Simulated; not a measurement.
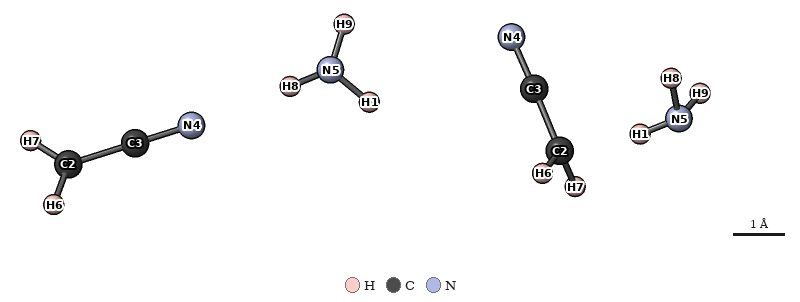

Two geometries of C2H5N2 (multiplicity 2) (started from a transition state, displaced along its imaginary mode), drawn at one scale. One is the start of a relaxation, the other its converged end. Style: ball-and-stick. Shown at a tilt.

Method: UKS PBE0-D4/def2-TZVP. (force threshold 0.005 eV/Å; at most 200 steps)

> Which geometry has the lower energy?

The left one is the relaxed one. After 110 accepted moves (138 points after the start) the energy has fallen by 136.1 kJ/mol. Largest force component: 14 eV/Å at the start, 0.0011 eV/Å at the end. The line search rejected the trial steps at points 5, 8, 11, 14, 21, 22, 28, 31 and more of the run, counted from 0. The forces were under the threshold at step 94 (counted from 0), but the run went on from there. H7 moves most after the best rigid fit: 2.99 Å. Largest moves by element: H 2.99 Å, N 2.36 Å, C 1.85 Å. Near-neighbour distances that change, for instance: H1–N5 0.854 → 1.013 Å, N5–H8 1.040 → 1.015 Å, C2–H6 1.088 → 1.081 Å, C2–C3 1.370 → 1.376 Å. Among the angles between lasting bonds that change: H8–N5–H9 100.8° → 106.9°, H6–C2–H7 115.6° → 120.0°.

Time and hardware: the PBE0-D4/def2-TZVP run behind this (9 atoms in its input) took 3.8 min of wall time on 4 threads of Arm Neoverse V1. The command was `dft run in.yaml --threads 4 --pin off --events-out ev --progress --plain --max-ram 9574MiB`. The host was shared, and the program was a development build.
